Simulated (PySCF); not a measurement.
# C₇H₈GeO₂Os (OsCp(CO)2(GeH3)): what the fields show

The calculation's input:

```
{"job": {"kind": "uv", "xc": "CAM-B3LYP", "basis": "def2-SVPD", "ip": false, "nstates": 15}, "charge": 0, "multiplicity": 1}
Os     0.180586     0.367446    -0.392652
C     -0.989386     0.494939     1.568108
C      0.036471     1.497436     1.587852
C      1.295466     0.841336     1.546021
C      1.058350    -0.573158     1.500594
C     -0.350849    -0.777973     1.521399
H     -2.062613     0.670110     1.610132
H     -0.123945     2.572927     1.640392
H      2.270297     1.325592     1.562220
H      1.817179    -1.353054     1.481558
H     -0.855089    -1.743392     1.507111
C      1.583723     0.253952    -1.631067
O      2.476046     0.181539    -2.354180
C     -0.760023     1.501669    -1.550670
O     -1.355741     2.218921    -2.225286
Ge    -0.879604    -1.526915    -1.625602
H     -2.360445    -1.703852    -1.200862
H     -0.171297    -2.866439    -1.295367
H     -0.871883    -1.387655    -3.165112
```

Launched as:

```sh
OMP_NUM_THREADS=1 python probes_run.py task.json out
```

Geometry: PBE0-D3(BJ)/def2-SVP; core potentials replace the inner electrons of Os.

Method: CAM-B3LYP/def2-SVPD, SCF density, gas phase, scalar-relativistic core potentials on the heavy atoms (PySCF).

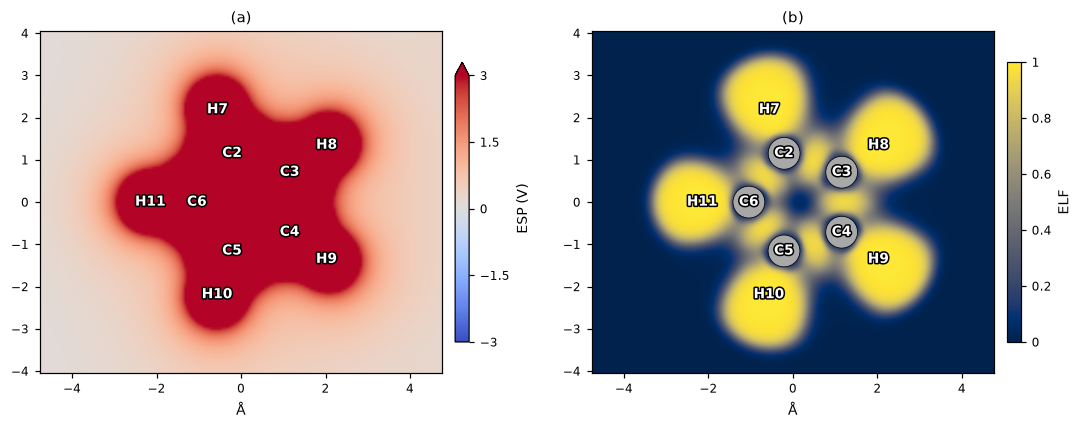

Figure 1. (a) molecular electrostatic potential; (b) ELF on the plane of atoms C4, C3 and H8. Grey discs cover the atomic cores in the ELF map.

### What do the fields say about this system?

- Atoms in the plane: C and H.
- C–C (1.42 Å): the ELF peaks at about 0.95 between the atoms; a covalent bond.
- C–H (1.09 Å): the ELF climbs to about 1 towards the hydrogen, as it does in any bond to H: a covalent bond by its length.
- The potential has no marked negative region in this plane.

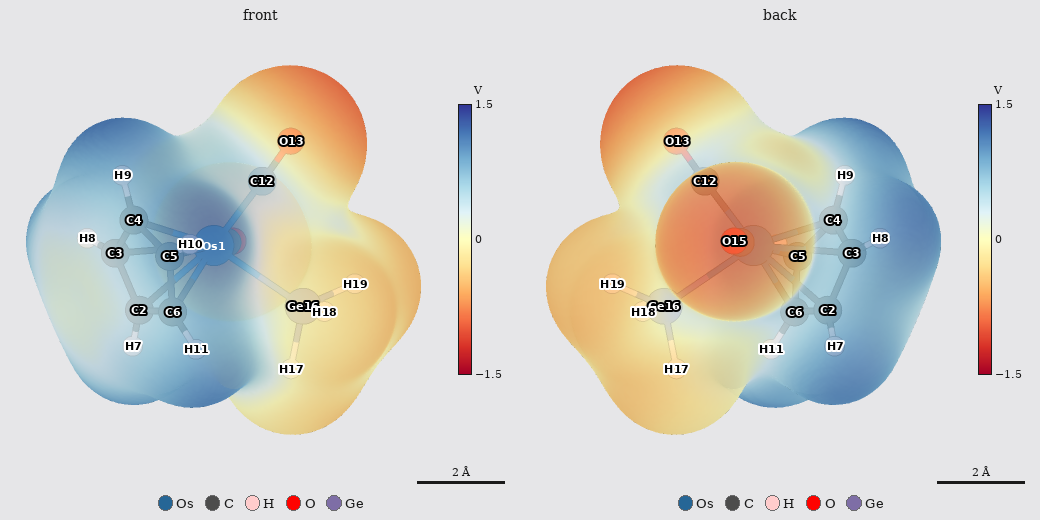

Figure 2. The molecular electrostatic potential painted on the density surface at 0.001 e/bohr³, seen from the front and from behind; the colour scale runs from red (negative) to blue (positive).

### Which sites attract a positive test charge, and which a negative one?

A positive charge is drawn to the negative regions and a negative charge to the positive ones. The most negative region (about −0.9 V) lies over O13 and O15, the most positive (about +1.2 V) over H7, H8, H9 and H10.

The TDDFT CAM-B3LYP/def2-SVPD run behind this (19 atoms in its input) needed 4.5 min on one thread of Arm Neoverse V1, with a peak memory of 2 GiB. The host was shared with other jobs.
